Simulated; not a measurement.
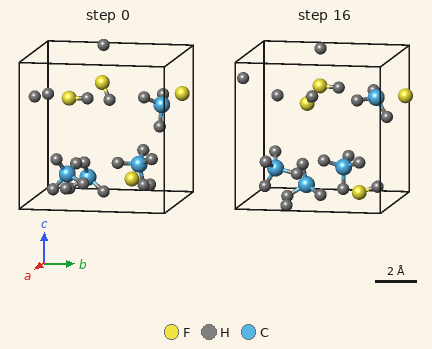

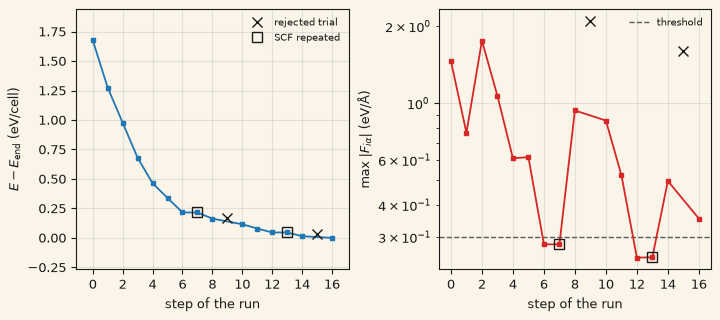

First and last geometry of a relaxation of an amorphous cell of composition H5CF, with the history of the run. A ball-and-stick model of the cell of the calculation, seen slightly off an axis.

The cell holds 4 HF + 4 CH4. The run prepares the start of a later molecular dynamics calculation, from a guessed geometry.

All numbers below come from an electronic-structure code, DFT PBE, scalar-relativistic, plane waves, PAW. (plane-wave cutoff 420 eV; k-point mesh 1 × 1 × 1; occupations fermi dirac; smearing width 0.02 eV; no spin polarisation; atoms relaxed in a fixed cell; force threshold 0.3 eV/Å; at most 15 steps)

### What do the curves and the structures tell?

The relaxation stopped without meeting its thresholds, so the last structure isn't shown to be converged. It used up its limit of 15 steps. An F atom moves most: 1.37 Å along [−2 2 −1]. By element the largest moves are F 1.37 Å, H 1.11 Å, C 0.75 Å. The lattice vectors keep their values. Among the contacts that change: F–H 0.934 → 0.964 Å, F–H 0.934 → 0.942 Å, C–H 1.090 → 1.095 Å. Among the angles between lasting bonds that change: H–C–H 109.5° → 114.2°, H–C–H 109.5° → 107.3°. The energy falls by 1.676 eV per cell of the calculation in 12 accepted moves (16 points after the start). The largest force component goes from 1.5 to 0.35 eV/Å. The line search rejected the trial steps at points 9, 15 of the run, counted from 0. 2 steps only repeated the SCF at the same geometry. The forces were under the threshold at step 6 (counted from 0), but the run went on from there. Cost: 30 s on 1 thread of Intel(R) Xeon(R) Platinum 8375C CPU @ 2.90GHz (Ice Lake), on a shared host, peak memory 0.43 GiB.

```csv
step,"E − E(0), meV/atom","largest force component, eV/Å",note
0,0.00,1.4641,
1,-14.35,0.7677,
2,-24.96,1.7576,
3,-35.60,1.0718,
4,-43.29,0.6104,
5,-47.75,0.6167,
6,-52.15,0.2817,
7,-52.15,0.2812,"same geometry, SCF repeated"
8,-54.02,0.9389,
9,-53.76,2.1069,rejected
10,-55.72,0.8572,
11,-57.01,0.5255,
12,-58.20,0.2498,
13,-58.20,0.2505,"same geometry, SCF repeated"
14,-59.33,0.4978,
15,-58.69,1.6043,rejected
16,-59.84,0.3549,
```

Limits of the set-up: the program's low-accuracy preset was used; the periodic images lie only 7.3 Å apart, so the values are limited by the cell's size.
